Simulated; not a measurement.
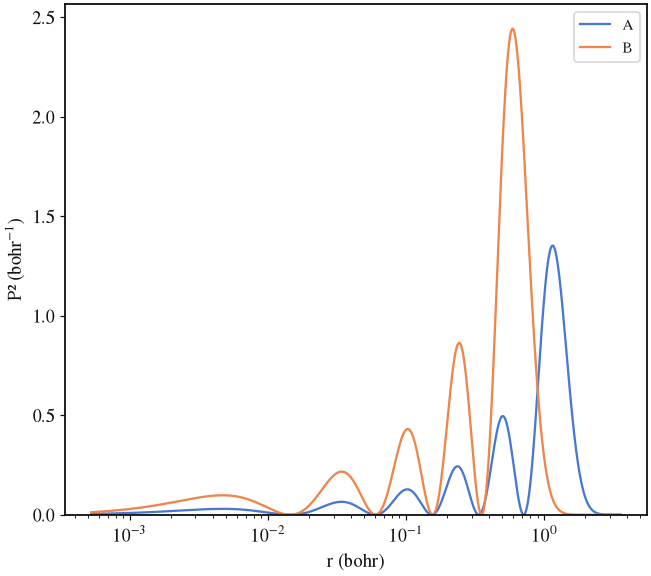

The americium ion Am¹⁵⁺ in the configuration [Xe] 4f14 5d10 6s2. Computed with the in-house radial solver: scalar-relativistic Kohn-Sham, LDA (Slater exchange, Perdew-Wang correlation), spin-polarised, spherical densities, finite nucleus.

```
Z 95
configuration [Hg] 6p0 7s0 5f0 6d0
relativity scalar-relativistic
functional lda,pw
spin polarised
nucleus finite rms 5.9048 fm
c 137.035999084
```

Launched within a batch that task.json describes:
```bash
python run_ks.py task.json out
```

The plot shows the radial probability densities P² of 6s and 5s.

Which curve belongs to which orbital?

Answer. A is 6s; B is 5s. 5s: outer maximum at 0.594 bohr, ⟨r⟩ = 0.619 bohr, 4 nodes, eigenvalue −620.9 eV; 6s: outer maximum at 1.16 bohr, ⟨r⟩ = 1.18 bohr, 5 nodes, eigenvalue −281.1 eV.

Run time: the run behind this took 21 s (wall time) on one thread (processor not recorded).
